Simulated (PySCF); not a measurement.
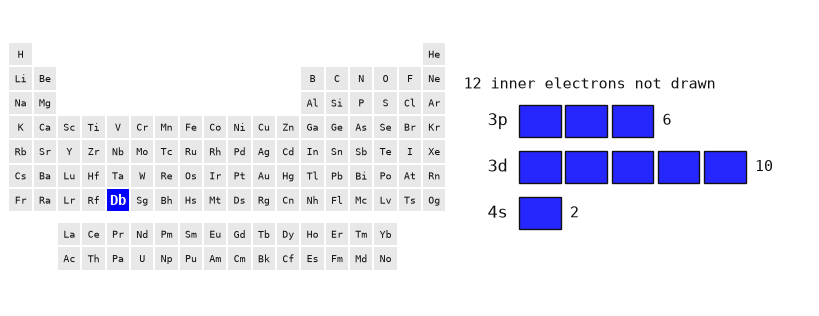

Fig. 1: Left, the place of dubnium in the periodic table; right, the outer shells of the nominal configuration: a box for each of the 2l + 1 orbitals, shaded by the share of the shell that is filled, with the electron count at the right.

**Db⁷⁵⁺: atomic calculation**

- system: Db⁷⁵⁺, configuration 1s2 2s2 2p6 3s2 3p6 3d10 4s2, multiplicity 1.
- method: unrestricted PBE0, even-tempered 17s14p7d4f4g, spin-free X2C-1e, Gaussian nucleus (PySCF)

## Key numbers

- outcome: converged
- total energy: −34000.4681 hartree
- SCF iterations: 4
- hardware: 1 CPU thread, shared host
- CPU time: 6.7 s (integrals apart)

## The input
```python
from pyscf import gto, scf, dft, mp, cc
mol = gto.M(atom="Db 0 0 0", charge=75, spin=0, symmetry="D2h",
            basis=gto.etbs([(0, 17, 15, 2.5), (1, 14, 19, 2.5), (2, 7, 34, 2.5), (3, 4, 83, 2.7), (4, 4, 120, 2.7)]),
            nucmod="G")
mf = dft.UKS(mol, xc="PBE0").sfx2c1e()
mf.irrep_nelec = {'Ag': (6, 6), 'B1g': (1, 1), 'B2g': (1, 1), 'B3g': (1, 1), 'B1u': (2, 2), 'B2u': (2, 2), 'B3u': (2, 2)}
mf.kernel()
```

The script is an equivalent of what the driver set up; the driver started from orbitals of its own, so the log can be shorter than this script's would be, and it computed the properties (radii, ⟨L²⟩, response) afterwards. It held the occupations shell by shell, which the script's counts by irreducible representation don't always enforce.

## Output (extracts)
```
damping factor = 0
level_shift factor = 0
DIIS = <class 'pyscf.scf.diis.CDIIS'>
diis_start_cycle = 1
diis_space = 10
diis_damp = 0
SCF conv_tol = 1e-09
SCF conv_tol_grad = None
number electrons alpha = 15  beta = 15
XC functionals = PBE0
    C. Adamo and V. Barone.,  J. Chem. Phys. 110, 6158 (1999)
    M. Ernzerhof and G. E. Scuseria.,  J. Chem. Phys. 110, 5029 (1999)
cycle= 1 E= -34000.4680969202  delta_E= -0.0264  |g|= 0.0557  |ddm|= 0.0548
cycle= 2 E= -34000.4680976062  delta_E= -6.86e-07  |g|= 0.00094  |ddm|= 0.000641
cycle= 3 E= -34000.4680976071  delta_E= -8.15e-10  |g|= 4.28e-05  |ddm|= 1.13e-05
cycle= 4 E= -34000.4680976071  delta_E= -3.64e-11  |g|= 4.36e-06  |ddm|= 1.2e-06
converged SCF energy = -34000.4680976071  <S^2> = -2.8421709e-14  2S+1 = 1
```

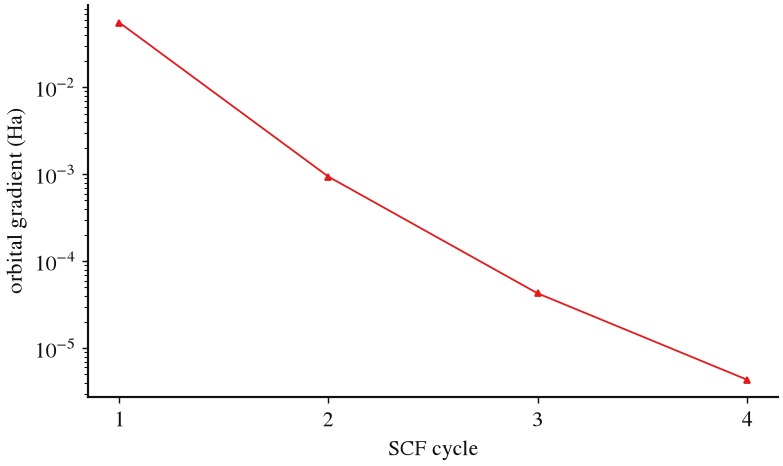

Fig. 2: Convergence: orbital gradient against the SCF cycle. The residual falls at every step. It goes from 0.056 to 4.4×10⁻⁶ in 4 steps.

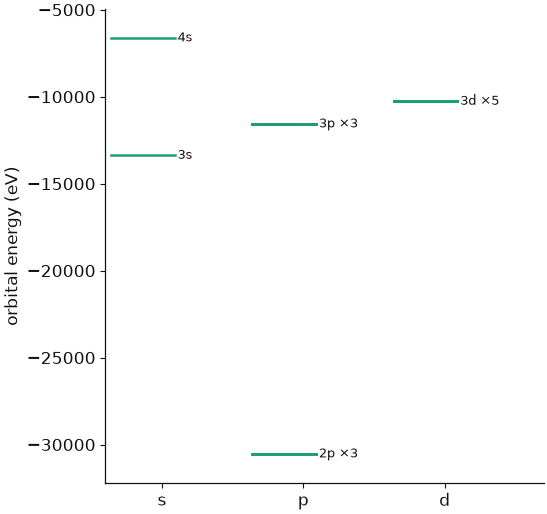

Fig. 3: Orbital energies of the mean field, from the top down to −30.54 keV, by angular momentum; ×n counts the orbitals under one label. The highest filled orbital is 4s at −6625 eV, the lowest empty one p at −5939 eV.
